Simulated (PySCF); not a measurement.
**Core-level calculation, with input and output: C₂H₆FNSi**

The run: core-level calculation of C₂H₆FNSi. Method and program: delta-SCF UKS B3LYP, pcX-2 on the ionised atom, pcseg-1 elsewhere, spin-free X2C (PySCF 2.14.0).

Figures and captions count atoms from 1; the log counts them from 0 in places.

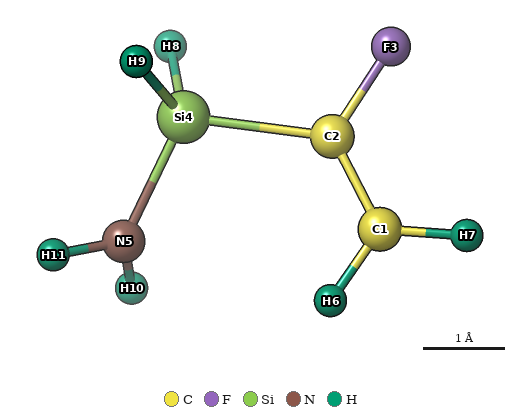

**Figure 1.** The structure as given in the input (ball-and-stick view, seen at a tilt; atoms are numbered from 1 in the order of the input). Bond lengths as drawn: C–C 1.33 Å, C–F 1.35 Å, C–H 1.09 Å, C–Si 1.89 Å, H–N 1.01 Å, H–Si 1.49 to 1.50 Å and N–Si 1.73 Å.

### The input
```
{"job": {"kind": "xps", "xc": "B3LYP"}, "charge": 0, "multiplicity": 1}
C     -1.730532    -0.476585    -0.382693
C     -0.951732     0.603576    -0.421710
F     -1.467956     1.798973    -0.766363
Si     0.893027     0.630541    -0.020569
N      1.324237    -0.884214     0.687720
H     -1.283515    -1.434316    -0.110891
H     -2.796979    -0.427343    -0.620414
H      1.121145     1.838769     0.834409
H      1.699927     0.775945    -1.268009
H      1.048491    -1.125758     1.632111
H      2.193442    -1.333754     0.428135
```

The first line tells a small driver script what to run in PySCF; the rest is the geometry in Å.

Launched with:
```bash
OMP_NUM_THREADS=1 python <driver script> task.json out
```

### Output
```
ground state, core basis on atom 0 (C), 135 functions
  cycle   1  E = -524.52006380  |g| = 5.71e-01
  cycle   2  E = -524.44698717  |g| = 8.18e-01
  cycle   3  E = -524.58419191  |g| = 9.27e-02
  cycle   4  E = -524.58615932  |g| = 4.29e-02
  cycle   5  E = -524.58656210  |g| = 1.25e-02
  cycle   6  E = -524.58659200  |g| = 3.71e-03
  cycle   7  E = -524.58659601  |g| = 4.17e-04
  E(ground) = -524.58613674 Eh
hole in C 1s of atom 0
  cycle   1  E = -513.34655411  |g| = 1.51e+00
  cycle   2  E = -512.63669373  |g| = 1.84e+00
  cycle   3  E = -513.85428623  |g| = 3.80e-01
[... 70 cycles left out ...]
  cycle   6  E = -524.59857967  |g| = 1.32e-04
  E(ground) = -524.59840851 Eh
hole in N 1s of atom 4
  cycle   1  E = -509.03043590  |g| = 1.87e+00
  cycle   2  E = -508.60658303  |g| = 1.94e+00
  cycle   3  E = -509.69019782  |g| = 2.88e-01
  cycle   4  E = -509.71312024  |g| = 1.15e-01
  cycle   5  E = -509.71766990  |g| = 4.09e-02
  cycle   6  E = -509.71829033  |g| = 1.25e-02
  cycle   7  E = -509.71837572  |g| = 2.85e-03
  cycle   8  E = -509.71837964  |g| = 1.79e-03
  cycle   9  E = -509.71838103  |g| = 4.41e-04
  E(ion) = -509.71819749 Eh   <S^2> = 0.7582   hole on atom = 1.000   binding energy = 404.911 eV
```

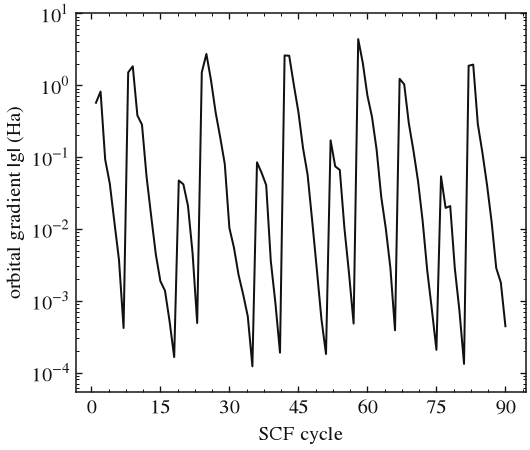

**Figure 2.** Convergence of the self-consistent field: orbital gradient |g| against the SCF cycle. All cycles printed in the log are drawn one after another.

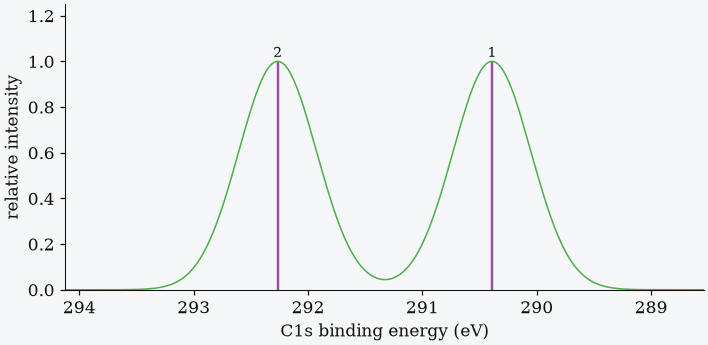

**Figure 3.** C1s binding energies by ΔSCF of the atoms computed, labelled by atom number, with a Gaussian envelope of 0.8 eV full width. They run from 290.39 eV (atom 1) to 292.27 eV (atom 2).

### Summary

| quantity | value |
| --- | --- |
| outcome | converged |
| hardware | 1 CPU thread, shared host |
| wall time | 30 s |
| peak memory | 0.53 GiB |

Hardware: one thread of Arm Neoverse V1. The machine was shared with other jobs.
